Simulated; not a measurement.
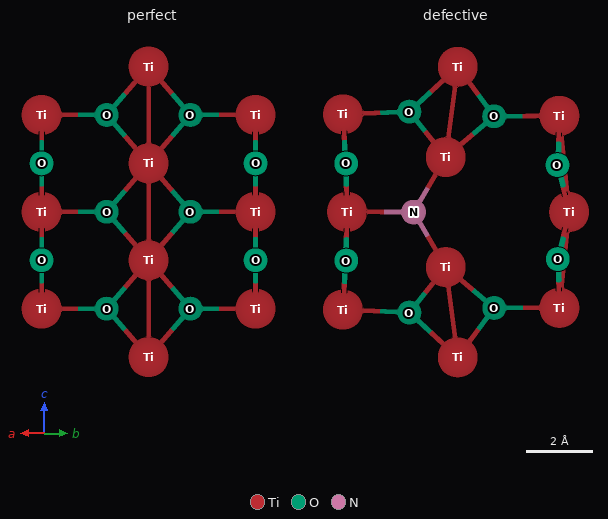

Left: perfect TiO₂. Right: the same region with a pair of point defects, after relaxing the atoms in a supercell of 72 sites. Style: ball-and-stick. Shown: the atoms within 4.6 Å of one point, in a slice 3.4 Å thick across the line of sight, along [110].

Level of theory: DFT, PBEsol, PAW, plane waves. Set-up: plane-wave cutoff 420 eV; k-point mesh 1 × 1 × 1; mesh shifted by (0.25, 0.25, 0.25); collinear spin. Fermi-Dirac smearing of 0.01 eV. A uniform background neutralises the charged cell. The axes drawn are those of the host's conventional cell.

Which defect is it?

Answer. An oxygen atom is replaced by nitrogen and an oxygen atom is taken out (a vacancy), the two sites 2.5 Å apart.

The charge state of the cell is +2.

What does the relaxation do around it?

Answer. In the host the O atom has 3 Ti at 1.94 to 1.98 Å; the N atom ends with 3 Ti at 1.93 to 2.02 Å. Around the empty O site the host had 3 Ti at 1.94 to 1.98 Å; after relaxation the nearest atoms are 3 Ti at 2.22 to 2.27 Å, 1 N at 2.45 Å. Of the host's atoms, a titanium atom moves furthest from its site, by 0.30 Å. The N atom itself moves 0.10 Å from where it was put. The cell's net moment is 1.00 μB.

Limits of the set-up: the cell is charged, on a uniform background, and energies carry no finite-size correction.

The PBEsol relaxation behind this (71 atoms in its input) needed 12 s of wall time on one NVIDIA GB200 GPU, with 8 threads of Arm Neoverse V2. The command was `dft run in.yaml --threads 8 --pin off --max-ram 118750MiB --runs-dir r --events-out ev --progress --plain --backend cuda --devices 0, --max-vram 170GiB`. The machine was shared, and the program was a development build.
